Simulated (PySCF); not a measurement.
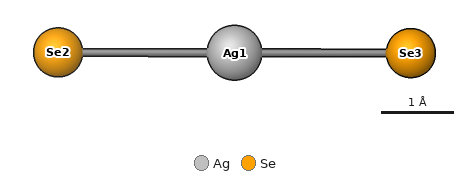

The structure as given in the input (ball-and-stick view, seen at a tilt; atoms are numbered from 1 in the order of the input). Sticks mark near contacts.

## Run report: AgSe2 (charge −1), frequency calculation

The run: frequency calculation of AgSe2, charge −1, multiplicity 3. Method and program: UKS-based wB97X, Ag def2-SVPD with ECP28, Se def2-SVPD; non-relativistic Hamiltonian with a scalar-relativistic core potential; density fitting (PySCF 2.14.0).

The input:
```python
from pyscf import gto, scf, dft
mol = gto.M(atom='''
Ag     0.000000    -0.000000     0.000000
Se     0.000000     0.000000     2.462281
Se    -0.000000     0.000000    -2.462281''',
    basis={'Ag': 'def2-SVPD', 'Se': 'def2-SVPD'},
    ecp={'Ag': 'def2-SVPD'},
    charge=-1, spin=2)
mf = dft.UKS(mol, xc='WB97X')
mf.grids.atom_grid = (75, 302)
aux = {'Ag': 'def2-universal-JKFIT', 'Se': 'def2-universal-JKFIT'}
mf = mf.density_fit(auxbasis=aux)
mf.conv_tol = 1e-09
mf.diis_space = 10
mf.max_cycle = 60
mf.verbose = 4
mf.kernel()
```

The script is an equivalent of the set-up of the self-consistent field. The run itself was carried out by a driver, which started from the orbitals of the step before it where there was one and computed the further properties.

Machine: 4 threads of Arm Neoverse V1, 24 GiB of memory available, shared host.

Run as:
```bash
OMP_NUM_THREADS=4 python axn.py task.json out
```

Log:
```
init E= -4949.67754409011
  alpha nocc = 45  HOMO = -0.161551140240699  LUMO = 0.1713920536975
  beta  nocc = 43  HOMO = -0.149741704031871  LUMO = 0.0824039240456993
  HOMO = -0.149741704032  LUMO = 0.0824039240457  gap/eV = 6.31700
cycle= 1 E= -4949.67754409011  delta_E= 9.09e-13  |g|= 1.08e-06  |ddm|= 4.21e-06
  alpha nocc = 45  HOMO = -0.161551142320304  LUMO = 0.171392058456654
  beta  nocc = 43  HOMO = -0.149741686763287  LUMO = 0.0824039267826608
  HOMO = -0.149741686763  LUMO = 0.0824039267827  gap/eV = 6.31700
Extra cycle  E= -4949.67754409013  delta_E= -2.09e-11  |g|= 1.08e-06  |ddm|= 4.16e-06
converged SCF energy = -4949.67754409013  <S^2> = 2.0082229  2S+1 = 3.0054769
```

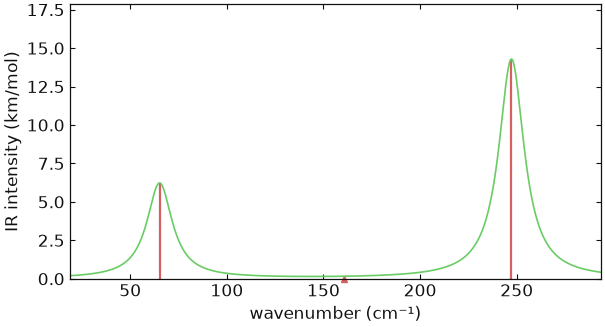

Harmonic infrared spectrum, unscaled: sticks (degenerate modes added up, dark ones marked on the axis) with a Lorentzian envelope of 16 cm⁻¹ full width, scaled to the tallest stick. 4 modes from 65 to 247 cm⁻¹, none imaginary. The strongest line is at 247 cm⁻¹ (14.3 km/mol). All modes, in cm⁻¹ (km/mol): 65 (3.1), 65 (3.1), 160 (0.0), 247 (14.3).

Results in brief:

```json
{"quantity": "outcome", "value": "converged"}
{"quantity": "total energy", "value": "−4949.677544 hartree"}
{"quantity": "⟨S²⟩", "value": "2.008"}
{"quantity": "zero-point energy", "value": "0.001226 hartree"}
{"quantity": "wavenumbers, lowest and highest", "value": "65 and 247 cm⁻¹"}
{"quantity": "wall time", "value": "76 s (CPU time 3.9 min)"}
{"quantity": "peak memory", "value": "1.1 GiB"}
```

Checks after the run noted: the SCF density has lower symmetry than the nuclear frame.
